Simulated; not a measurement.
```yaml
atoms:
  - { symbol: C, position_ang: [1.8414, 1.7330, -2.0232] }
  - { symbol: C, position_ang: [1.6175, 0.7605, -1.1166] }
  - { symbol: C, position_ang: [1.4312, -0.2362, 2.2005] }
  - { symbol: C, position_ang: [4.0743, 3.8219, 0.2167] }
  - { symbol: C, position_ang: [2.9934, 3.7218, 1.0065] }
  - { symbol: Al, position_ang: [1.8284, 1.0426, 0.7941] }
  - { symbol: O, position_ang: [2.3580, 2.5904, 1.3337] }
  - { symbol: H, position_ang: [1.6973, 1.5811, -3.1026] }
  - { symbol: H, position_ang: [2.1854, 2.7340, -1.7294] }
  - { symbol: H, position_ang: [1.2796, -0.2084, -1.5191] }
  - { symbol: H, position_ang: [2.3435, -0.5070, 2.7605] }
  - { symbol: H, position_ang: [0.7334, 0.1898, 2.9419] }
  - { symbol: H, position_ang: [0.9874, -1.1715, 1.8223] }
  - { symbol: H, position_ang: [4.5293, 2.9424, -0.2505] }
  - { symbol: H, position_ang: [4.5249, 4.7996, 0.0360] }
  - { symbol: H, position_ang: [2.5592, 4.6163, 1.4789] }
```

Geometry: r2SCAN-D4/def2-SVP.

Computed with isolated molecule in a Gaussian basis; Kohn-Sham density functional theory, functional PBE0.

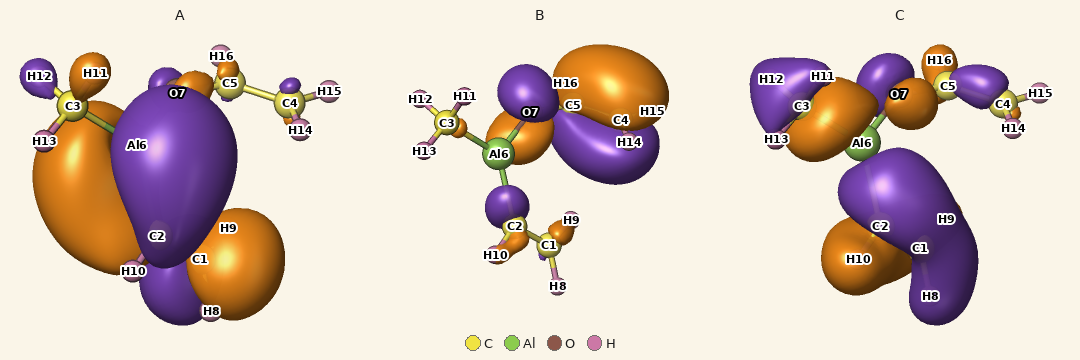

C$_{5}$H$_{9}$AlO. Three frontier orbitals at ±0.08 Å⁻³ᐟ² (orange and purple are the two phases), in no order.

> Order the three orbitals by energy and name them.

C is the HOMO−1 (−7.94 eV). Its weight (Hirshfeld) is mainly on C2 (about 35 %), C1 (about 20 %), Al6 (about 10 %), C3 (about 10 %) and O7 (about 5 %). B is the HOMO (−6.55 eV). Its weight (Hirshfeld) is mainly on C4 (about 40 %), C5 (about 25 %) and O7 (about 20 %). A is the LUMO (−1.21 eV). By Hirshfeld shares it lies mainly on Al6 (about 40 %), C1 (about 25 %) and C2 (about 20 %).

> What is the HOMO–LUMO gap?

5.34 eV between the orbital energies.

The run behind this (16 atoms in its input) needed 23 s of wall time on 2 threads of Intel Xeon at 2.5 GHz (Skylake/Cascade Lake). Command: `dft run input.yaml --threads 2 --pin off --max-ram 5220MiB --events-out events.jsonl --progress --plain --runs-dir runs`. The host was shared, so the time is rough. The program was a development build.
